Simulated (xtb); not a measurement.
# Frequency calculation of SnN2H6F4 (part 1 of 2)

- system: SnN2H6F4 (trans-Sn(NH3)2F4)
- method: GFN2-xTB (xtb 6.7.1 later snapshot)

The geometry was optimised with GFN2-xTB.

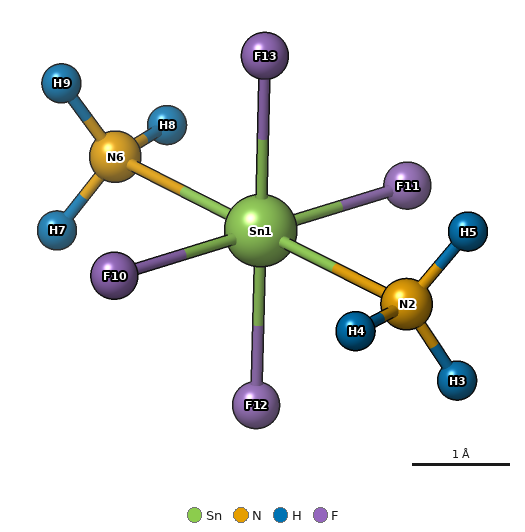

Fig. 1: The structure (ball-and-stick view, seen at a tilt; atoms are numbered from 1 in the order of the input). Sticks mark near contacts.

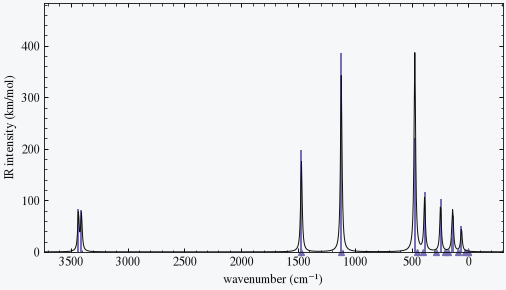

Fig. 2: Harmonic infrared spectrum, unscaled: sticks (degenerate modes added up, dark ones marked on the axis) with a Lorentzian envelope of 16 cm⁻¹ full width, scaled to the tallest stick. 33 modes from 5 to 3434 cm⁻¹, none imaginary. The strongest line is at 1119 cm⁻¹ (387 km/mol).

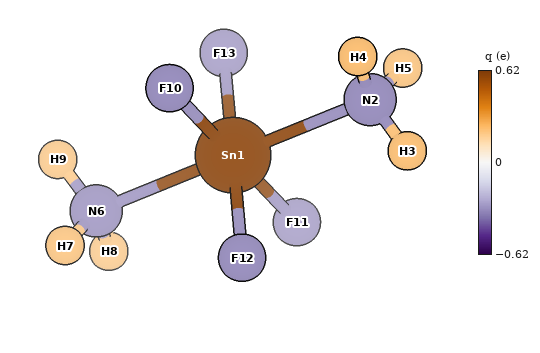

Fig. 3: Mulliken charges, as the colour of each atom (ball-and-stick view, seen at a tilt; atoms are numbered from 1 in the order of the input). By element: Sn +0.59, N −0.32, H +0.21 and F −0.31 e.

The input and output of the run follow.

## Input file (input.xyz)
```
13
start
Sn     0.00243     0.00099    -0.00005
N     -0.00128    -0.01766     2.38019
H     -0.42531     0.83836     2.71989
H      0.95504    -0.08200     2.71091
H     -0.53220    -0.81749     2.70627
N     -0.00039     0.01721    -2.38009
H      0.48434     0.84410    -2.71053
H     -0.96049     0.02852    -2.70590
H      0.46786    -0.81534    -2.71999
F      1.97278    -0.01092     0.01334
F     -1.96817     0.01222    -0.00806
F      0.01416     1.97147     0.01231
F     -0.00878    -1.96946    -0.01831
```

## File .CHRG
```
0
```

## File .UHF
```
0
```

## File xcontrol
```
$hess
   step=0.002
$end
```

Launched with:
```bash
xtb input.xyz --hess -I xcontrol -P 1 | tee out.txt
```

## Output
```
* xtb version 6.7.1
   ID    Z sym.   atoms
    1   50 Sn     1
    2    7 N      2, 6
    3    1 H      3-5, 7-9
    4    9 F      10-13

           -------------------------------------------------
          |                Calculation Setup                |
           -------------------------------------------------

          program call               : xtb input.xyz --hess -I xcontrol -P 1
          coordinate file            : input.xyz
          omp threads                :                     1

           -------------------------------------------------
          |                 G F N 2 - x T B                 |
           -------------------------------------------------

      * Hamiltonian:
        H0-scaling (s, p, d)           1.850000    2.230000    2.230000
        zeta-weighting                 0.500000
      * Dispersion:
        s8                             2.700000
        a1                             0.520000
        a2                             5.000000
        s9                             5.000000
      * Repulsion:
        kExp                           1.500000    1.000000
        rExp                           1.000000
      * Coulomb:
        alpha                          2.000000
        third order                    shell-resolved
        anisotropic                    true
        a3                             3.000000
        a5                             4.000000
        cn-shift                       1.200000
        cn-exp                         4.000000
        max-rad                        5.000000

          ...................................................
          :                      SETUP                      :
          :.................................................:
          :  # basis functions                  40          :
          :  # atomic orbitals                  39          :
          :  # shells                           21          :
          :  # electrons                        48          :
          :  max. iterations                   250          :
          :  Hamiltonian                  GFN2-xTB          :
          :  restarted?                      false          :
          :  GBSA solvation                  false          :
          :  PC potential                    false          :
          :  electronic temp.          300.0000000     K    :
          :  accuracy                    1.0000000          :
          :  -> integral cutoff          0.2500000E+02      :
          :  -> integral neglect         0.1000000E-07      :
          :  -> SCF convergence          0.1000000E-05 Eh   :
          :  -> wf. convergence          0.1000000E-03 e    :
          :  Broyden damping             0.4000000          :
          :  net charge                          0          :
          :  unpaired electrons                  0          :
          ...................................................

 iter      E             dE          RMSdq      gap      omega  full diag
   1    -25.0255290 -0.250255E+02  0.276E+01    2.94       0.0  T
   2    -25.1883274 -0.162798E+00  0.376E+01   10.22       1.0  T
   3    -29.3972643 -0.420894E+01  0.228E+01    4.41       1.0  T
   4    -29.4594120 -0.621477E-01  0.186E+01    4.45       1.0  T
   5    -30.0293354 -0.569923E+00  0.528E+00    3.32       1.0  T
   6    -30.0786420 -0.493066E-01  0.370E+00    3.54       1.0  T
   7    -30.1084552 -0.298132E-01  0.151E+00    3.57       1.0  T
   8    -30.1109454 -0.249018E-02  0.191E-01    3.55       1.0  T
   9    -30.1107534  0.191969E-03  0.233E-01    3.57       1.0  T
  10    -30.1109960 -0.242567E-03  0.153E-02    3.56       1.8  T
  11    -30.1109984 -0.238709E-05  0.242E-02    3.56       1.1  T
  12    -30.1109986 -0.206286E-06  0.261E-03    3.56      10.6  T
  13    -30.1109986  0.291843E-08  0.289E-03    3.56       9.6  T
  14    -30.1109986 -0.229421E-07  0.151E-04    3.56     183.5  T
  15    -30.1109986  0.455529E-10  0.230E-04    3.56     120.4  T

   *** convergence criteria satisfied after 15 iterations ***

         #    Occupation            Energy/Eh            Energy/eV
      -------------------------------------------------------------
         1        2.0000           -0.8631942             -23.4887
       ...           ...                  ...                  ...
        18        2.0000           -0.4616558             -12.5623
        19        2.0000           -0.4576745             -12.4540
        20        2.0000           -0.4570968             -12.4382
        21        2.0000           -0.4534332             -12.3385
        22        2.0000           -0.4534241             -12.3383
        23        2.0000           -0.4529184             -12.3245
        24        2.0000           -0.4516924             -12.2912 (HOMO)
        25                         -0.3208637              -8.7311 (LUMO)
        26                         -0.0654195              -1.7802
        27                         -0.0403775              -1.0987
        28                         -0.0379708              -1.0332
        29                         -0.0208022              -0.5661
       ...                                ...                  ...
        39                          0.8432150              22.9450
      -------------------------------------------------------------
                  HL-Gap            0.1308288 Eh            3.5600 eV
             Fermi-level           -0.3862781 Eh          -10.5112 eV

 SCC (total)                   0 d,  0 h,  0 min,  0.009 sec
 SCC setup                      ...        0 min,  0.000 sec (  0.809%)
 Dispersion                     ...        0 min,  0.000 sec (  0.444%)
 classical contributions        ...        0 min,  0.000 sec (  0.110%)
 integral evaluation            ...        0 min,  0.001 sec ( 11.474%)
 iterations                     ...        0 min,  0.005 sec ( 62.567%)
 molecular gradient             ...        0 min,  0.002 sec ( 23.537%)
 printout                       ...        0 min,  0.000 sec (  0.923%)

         :::::::::::::::::::::::::::::::::::::::::::::::::::::
         ::                     SUMMARY                     ::
         :::::::::::::::::::::::::::::::::::::::::::::::::::::
         :: total energy             -29.995825376637 Eh    ::
         :: gradient norm              0.000045522264 Eh/a0 ::
         :: HOMO-LUMO gap              3.560031561955 eV    ::
         ::.................................................::
         :: SCC energy               -30.110978451586 Eh    ::
         :: -> isotropic ES            0.064233948317 Eh    ::
         :: -> anisotropic ES          0.009937276269 Eh    ::
         :: -> anisotropic XC         -0.001726771202 Eh    ::
         :: -> dispersion             -0.007362405322 Eh    ::
         :: repulsion energy           0.115153074949 Eh    ::
         :: add. restraining           0.000000000000 Eh    ::
         :: total charge              -0.000000000000 e     ::
         :::::::::::::::::::::::::::::::::::::::::::::::::::::

           -------------------------------------------------
          |                Numerical Hessian                |
           -------------------------------------------------
step length          :   0.00200
SCC accuracy         :   0.30000
Hessian scale factor :   1.00000
frozen atoms in %    :   0.00000    0
RMS gradient         :   0.00005
estimated CPU  time      0.01 min

writing file <hessian>, containing the non-mass-weighted Hessian matrix in atomic units (Eₕ/Bohr²).

 projected vibrational frequencies (cm⁻¹)
eigval :       -0.00    -0.00    -0.00    -0.00     0.00     0.00
eigval :        4.98     7.60    33.75    61.05    61.35    89.11
eigval :       89.24   137.35   141.48   141.49   176.45   204.89
eigval :      245.18   281.28   385.51   385.55   397.94   456.35
eigval :      457.29   471.10   472.11  1119.14  1120.98  1469.25
eigval :     1470.12  1470.38  1471.47  3405.97  3406.50  3431.43
eigval :     3432.22  3433.13  3433.92
           -------------------------------------------------
          |                Property Printout                |
           -------------------------------------------------

    * Orbital Energies and Occupations

         #    Occupation            Energy/Eh            Energy/eV
      -------------------------------------------------------------
         1        2.0000           -0.8631924             -23.4887
       ...           ...                  ...                  ...
        12        2.0000           -0.4997701             -13.5994
        13        2.0000           -0.4740475             -12.8995
        14        2.0000           -0.4740395             -12.8993
        15        2.0000           -0.4655255             -12.6676
        16        2.0000           -0.4645358             -12.6407
        17        2.0000           -0.4616669             -12.5626
        18        2.0000           -0.4616546             -12.5623
        19        2.0000           -0.4576738             -12.4539
        20        2.0000           -0.4570958             -12.4382
        21        2.0000           -0.4534321             -12.3385
        22        2.0000           -0.4534230             -12.3383
        23        2.0000           -0.4529173             -12.3245
        24        2.0000           -0.4516914             -12.2911 (HOMO)
        25                         -0.3208628              -8.7311 (LUMO)
        26                         -0.0654191              -1.7801
        27                         -0.0403762              -1.0987
        28                         -0.0379695              -1.0332
        29                         -0.0208025              -0.5661
        30                         -0.0026165              -0.0712
        31                          0.0891727               2.4265
        32                          0.1605310               4.3683
        33                          0.1608650               4.3774
        34                          0.2245102               6.1092
        35                          0.2576001               7.0097
       ...                                ...                  ...
        39                          0.8432170              22.9451
      -------------------------------------------------------------
                  HL-Gap            0.1308285 Eh            3.5600 eV
             Fermi-level           -0.3862771 Eh          -10.5111 eV
```

Timing: the xtb run behind this (13 atoms in its input) took 0.46 s of wall time on one thread of Arm Neoverse V1. The host was shared with other jobs, which can slow a run.
